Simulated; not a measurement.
```xyz
4
charge -1, multiplicity 1
F    -1.1489   -3.2420    0.4798
C     0.3753    0.2244    0.0753
Cl   -0.5293   -1.0853    0.5090
Cl   -0.5013    1.2036   -1.1579
```

Describe the molecule in this file.

The species is CCl₂F⁻. Judged by distances it falls into 2 fragments: F, CCl2. The point group is C1. Coordination: 1 C bent.

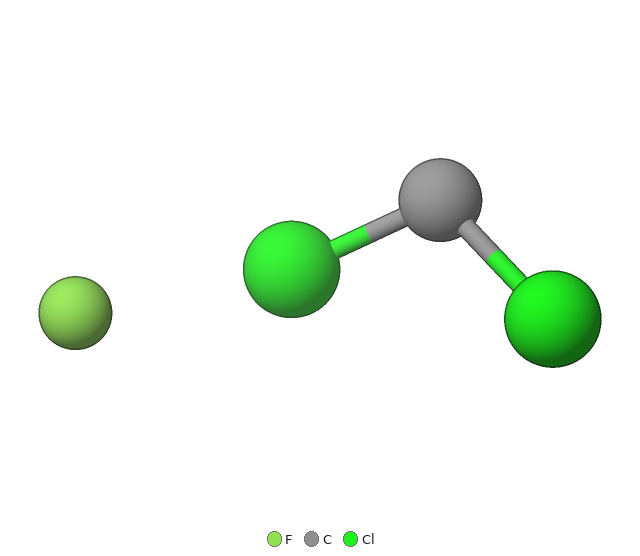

(Drawn from a calculation with the program.)

Cost: the B3LYP-D4/def2-TZVPPD run behind this (4 atoms in its input) took 2.6 s of wall time on 2 threads of AMD EPYC 7B13. The host was shared, and the program was a development build.
